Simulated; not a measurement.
# Lattice dynamics of (ZnS)2(ZnSe)2 [0001] superlattice, started as wurtzite

Wanted: phonon frequencies of (ZnS)2(ZnSe)2 [0001] superlattice, started as wurtzite and what follows from them.

Calculated with an electronic-structure code; DFT PBEsol, scalar-relativistic, plane waves, PAW.

The structure was built from a prototype and need not be the compound's stable phase.

**1. The structure**

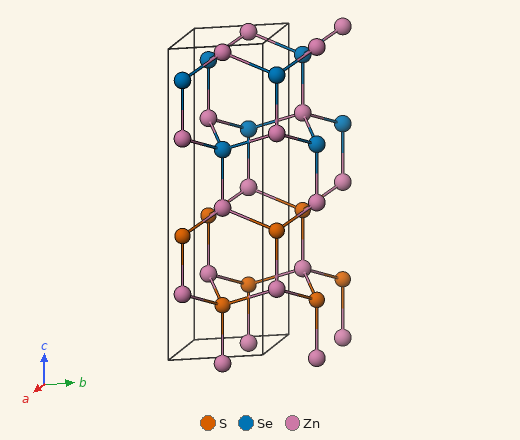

The starting structure, seen slightly off an axis (sulfur orange, selenium blue, zinc pink). 2×2×1 cells are drawn. Some periodic images of atoms are drawn too.

As a file:

```cif
data_structure
_symmetry_space_group_name_H-M 'P3m1'
_symmetry_Int_Tables_number 156
_cell_length_a 3.9100
_cell_length_b 3.9100
_cell_length_c 12.8100
_cell_angle_alpha 90.000
_cell_angle_beta 90.000
_cell_angle_gamma 120.000
_cell_volume 169.60
loop_
_atom_site_label
_atom_site_type_symbol
_atom_site_symmetry_multiplicity
_atom_site_Wyckoff_symbol
_atom_site_fract_x
_atom_site_fract_y
_atom_site_fract_z
_atom_site_occupancy
S1 S 1 b 0.33333 0.66667 0.18750 1
S2 S 1 c 0.66667 0.33333 0.43750 1
Se1 Se 1 b 0.33333 0.66667 0.68750 1
Se2 Se 1 c 0.66667 0.33333 0.93750 1
Zn1 Zn 1 b 0.33333 0.66667 0.00000 1
Zn2 Zn 1 c 0.66667 0.33333 0.25000 1
Zn3 Zn 1 b 0.33333 0.66667 0.50000 1
Zn4 Zn 1 c 0.66667 0.33333 0.75000 1
```

**2. Rough relaxation**

The start is far from rest, so a relaxation with loose tolerances brings it close first.

The input, input.yaml:

```yaml
crystal:
  lattice:
    - [3.91, 0.0, 0.0]
    - [-1.955, 3.38616, 0.0]
    - [0.0, 0.0, 12.81]
  atoms:
    - { symbol: S, position: [0.333333, 0.666667, 0.1875] }
    - { symbol: S, position: [0.666667, 0.333333, 0.4375] }
    - { symbol: Se, position: [0.333333, 0.666667, 0.6875] }
    - { symbol: Se, position: [0.666667, 0.333333, 0.9375] }
    - { symbol: Zn, position: [0.333333, 0.666667, 0.0] }
    - { symbol: Zn, position: [0.666667, 0.333333, 0.25] }
    - { symbol: Zn, position: [0.333333, 0.666667, 0.5] }
    - { symbol: Zn, position: [0.666667, 0.333333, 0.75] }
kpoints:
  mp_grid: { grid: [6, 6, 2] }
hamiltonian:
  xc: pbesol
scf:
  occupations: { method: gaussian, width: 0.1 }
output:
  forces: true
  stress: true
  eigenvalues: true
relax:
  adjacent_minimum: "off"
  f_tol: 0.05
  max_steps: 80
  cell: { stress_tol: 0.5 }
```

On the command line:

```sh
> dft run input.yaml --threads 8 --pin off --max-ram 14336MiB --backend cpu --events-out ev --progress --plain --runs-dir out
```

Numbers of over 12 decimals in the logs are rounded to 6 here.

The program printed:

```text
[...]
atoms:
    - { symbol: S, position: [0.333333, 0.666667, 0.193415] }
    - { symbol: S, position: [0.666667, 0.333333, 0.432775] }
    - { symbol: Se, position: [0.333333, 0.666667, 0.681021] }
    - { symbol: Se, position: [0.666667, 0.333333, 0.941647] }
    - { symbol: Zn, position: [0.333333, 0.666667, 0.011268] }
    - { symbol: Zn, position: [0.666667, 0.333333, 0.249998] }
    - { symbol: Zn, position: [0.333333, 0.666667, 0.489335] }
    - { symbol: Zn, position: [0.666667, 0.333333, 0.750540] }
[key lines of the parts left out:]
SCF converged after 4 iterations
Free energy (F): -25747.657668 eV
Fermi energy:    7.472723 eV
P = ⅓ Tr σ = 0.0073 GPa (0.073 kbar)
```

Run time: 7.1 s. Hardware: 8 threads of Arm Neoverse V2, shared host; peak memory 0.73 GiB.

Relaxation path:

| step | energy less that of the first step (eV) | largest force component (eV/Å) | pressure (GPa) | volume (Å³) |
| --- | --- | --- | --- | --- |
| 1 | 0.0000 | 0.6512 | -1.13 | 169.60 |
| 2 | -0.1056 | 0.2711 | -0.60 | 167.66 |
| 3 | -0.1167 | 0.0346 | 0.01 | 166.11 |
| 4* | -0.1156 | 0.0346 | 0.01 | 166.11 |

Relaxation steps marked * repeat the geometry before them on a plane-wave basis chosen anew for their cell, so energy and pressure can jump there.

The run keeps the 6 symmetry operations that it works with, so distortions that break them were not tested.

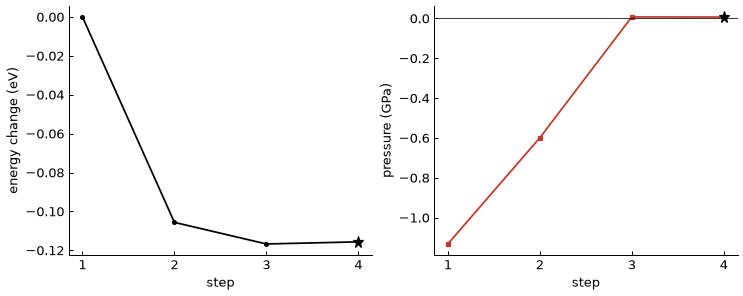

Energy and pressure along the relaxation. Stars mark steps on a basis chosen anew.

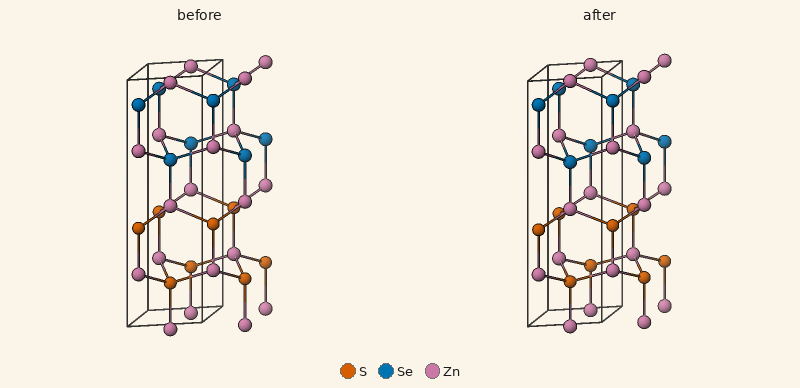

The structure before and after the relaxation, drawn at the same scale.

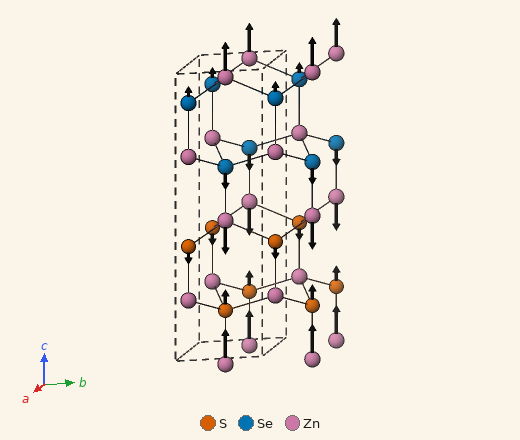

Displacements in the relaxation, exaggerated, measured against the changing cell; the longest in the cell stands for 0.14 Å. 2×2×1 cells are drawn. Some periodic images of atoms are drawn too.

| conventional cell, symmetrised | before | after | change |
| --- | --- | --- | --- |
| a (Å) | 3.910 | 3.880 | -0.8 % |
| b (Å) | 3.910 | 3.880 | -0.8 % |
| c (Å) | 12.810 | 12.743 | -0.5 % |
| volume (Å³/atom) | 21.20 | 20.76 | -2.1 % |

The atoms that moved most (Å, as changes of fractional coordinates times the final cell):

| atom | dx | dy | dz | length |
| --- | --- | --- | --- | --- |
| Zn5 | 0.000 | 0.000 | 0.144 | 0.144 |
| Zn7 | 0.000 | 0.000 | -0.136 | 0.136 |
| Se3 | 0.000 | 0.000 | -0.083 | 0.083 |
| S1 | 0.000 | 0.000 | 0.075 | 0.075 |
| S2 | 0.000 | 0.000 | -0.060 | 0.060 |
| Se4 | 0.000 | 0.000 | 0.053 | 0.053 |
| Zn8 | 0.000 | 0.000 | 0.007 | 0.007 |

This step gave:

```
pressure           : 0.007256 GPa
gap on the k-mesh  : 1.441 eV
volume per atom    : 20.76 Å³
direct gap on mesh : 1.441 eV
```

In this step the volume went from 21.20 to 20.76 Å³/atom.

**3. Bringing the structure to rest**

The cell and atoms are relaxed, since residual forces and stress would shift the frequencies.

The input, input.yaml:

```yaml
crystal:
  lattice:
    - [3.8796800213, 0.0, 0.0]
    - [-1.9398400106, 3.359901457, 0.0]
    - [0.0, 0.0, 12.7434049531]
  atoms:
    - { symbol: S, position: [0.3333333333, 0.6666666667, 0.1934151655] }
    - { symbol: S, position: [0.6666666667, 0.3333333333, 0.4327752893] }
    - { symbol: Se, position: [0.3333333333, 0.6666666667, 0.6810213328] }
    - { symbol: Se, position: [0.6666666667, 0.3333333333, 0.9416468064] }
    - { symbol: Zn, position: [0.3333333333, 0.6666666667, 0.0112680622] }
    - { symbol: Zn, position: [0.6666666667, 0.3333333333, 0.2499983118] }
    - { symbol: Zn, position: [0.3333333333, 0.6666666667, 0.48933534] }
    - { symbol: Zn, position: [0.6666666667, 0.3333333333, 0.7505396921] }
kpoints:
  mp_grid: { grid: [9, 9, 2] }
hamiltonian:
  xc: pbesol
scf:
  occupations: { method: gaussian, width: 0.02 }
output:
  forces: true
  stress: true
  eigenvalues: true
relax:
  adjacent_minimum: "off"
  f_tol: 0.005
  max_steps: 80
  cell: { stress_tol: 0.05 }
```

The program printed:

```text
[...]
Crystal: 8 atoms, lattice volume = 166.115 Å³
Basis set: ecut = 420 eV, 3271 PW (Γ), exchange–correlation on 54×54×180 points (8 copies of the dense FFT grid, shifted against one another)
Bands: 56, of which v1, the nominal top of the filled ones, is band 46 counted from 1 (45 counted from 0)
Symmetry: 6 space group operations
[...]
k-points: 24 of 162 (time reversal used)
[...]
atoms:
    - { symbol: S, position: [0.333333, 0.666667, 0.193121] }
    - { symbol: S, position: [0.666667, 0.333333, 0.432971] }
    - { symbol: Se, position: [0.333333, 0.666667, 0.681269] }
    - { symbol: Se, position: [0.666667, 0.333333, 0.941354] }
    - { symbol: Zn, position: [0.333333, 0.666667, 0.011170] }
    - { symbol: Zn, position: [0.666667, 0.333333, 0.250160] }
    - { symbol: Zn, position: [0.333333, 0.666667, 0.489454] }
    - { symbol: Zn, position: [0.666667, 0.333333, 0.750502] }
[key lines of the parts left out:]
SCF converged after 6 iterations
Free energy (F): -25747.668138 eV
Fermi energy:    7.471790 eV
P = ⅓ Tr σ = -0.0003 GPa (-0.003 kbar)
```

The job ended after 11 s (8 threads; peak memory 0.8 GiB).

Little changed from the start: no atom moved by 0.005 Å and no cell edge by 0.1 %.

This step gave:

```
pressure           : -2.87e-4 GPa
gap on the k-mesh  : 1.437 eV
direct gap on mesh : 1.437 eV
```

In this step the volume went from 20.76 to 20.76 Å³/atom.

**4. Relaxing to small forces for the phonons**

Phonons need a cell at rest on their own settings, so the relaxation is repeated with tight tolerances on forces and stress, using the mesh and the filling of the phonon run that follows.

The input, input.yaml:

```yaml
crystal:
  lattice:
    - [3.8788489674, 0.0, 0.0]
    - [-1.9394244837, 3.3591817433, 0.0]
    - [0.0, 0.0, 12.7476901324]
  atoms:
    - { symbol: S, position: [0.3333333333, 0.6666666667, 0.1931209656] }
    - { symbol: S, position: [0.6666666667, 0.3333333333, 0.4329705619] }
    - { symbol: Se, position: [0.3333333333, 0.6666666667, 0.6812687276] }
    - { symbol: Se, position: [0.6666666667, 0.3333333333, 0.9413541807] }
    - { symbol: Zn, position: [0.3333333333, 0.6666666667, 0.0111695344] }
    - { symbol: Zn, position: [0.6666666667, 0.3333333333, 0.2501603722] }
    - { symbol: Zn, position: [0.3333333333, 0.6666666667, 0.4894535825] }
    - { symbol: Zn, position: [0.6666666667, 0.3333333333, 0.7505020752] }
kpoints:
  mp_grid: { grid: [9, 9, 2] }
hamiltonian:
  xc: pbesol
scf:
  occupations: { method: fixed }
output:
  forces: true
  stress: true
  eigenvalues: true
relax:
  adjacent_minimum: "off"
  f_tol: 0.001
  max_steps: 60
  cell: { stress_tol: 0.01 }
```

The program printed:

```text
[...]
Crystal: 8 atoms, lattice volume = 166.099 Å³
Basis set: ecut = 420 eV, 3283 PW (Γ), exchange–correlation on 54×54×180 points (8 copies of the dense FFT grid, shifted against one another)
Bands: 56, of which v1, the nominal top of the filled ones, is band 46 counted from 1 (45 counted from 0)
Symmetry: 6 space group operations
[...]
k-points: 24 of 162 (time reversal used)
[...]
atoms:
    - { symbol: S, position: [0.333333, 0.666667, 0.193117] }
    - { symbol: S, position: [0.666667, 0.333333, 0.432965] }
    - { symbol: Se, position: [0.333333, 0.666667, 0.681263] }
    - { symbol: Se, position: [0.666667, 0.333333, 0.941359] }
    - { symbol: Zn, position: [0.333333, 0.666667, 0.011192] }
    - { symbol: Zn, position: [0.666667, 0.333333, 0.250163] }
    - { symbol: Zn, position: [0.333333, 0.666667, 0.489438] }
    - { symbol: Zn, position: [0.666667, 0.333333, 0.750505] }
[key lines of the parts left out:]
SCF converged after 7 iterations
Free energy (F): -25747.668139 eV
Fermi energy:    6.753450 eV
P = ⅓ Tr σ = -0.0001 GPa (-0.001 kbar)
```

Wall time 11 s (8 threads); peak memory 0.8 GiB.

Little changed from the start: no atom moved by 0.005 Å and no cell edge by 0.1 %.

This step gave:

```yaml
pressure: -8.59e-5 GPa
```

The largest force component left is 0.21 meV/Å and the pressure is 0.000 GPa, within the tolerances set. The cell now holds 20.76 Å³/atom.

(Part 1 of 3 ends here.)

[Logs are printed without paths, hosts, clocks, repeated set-up lines and the standing remarks that a program may print on its own settings, such as how far it seeks lower states.]

[Hosts, paths, dates, database ids (printed as entryN), source tags and the programs' standing remarks are cut or masked in the printed files.]
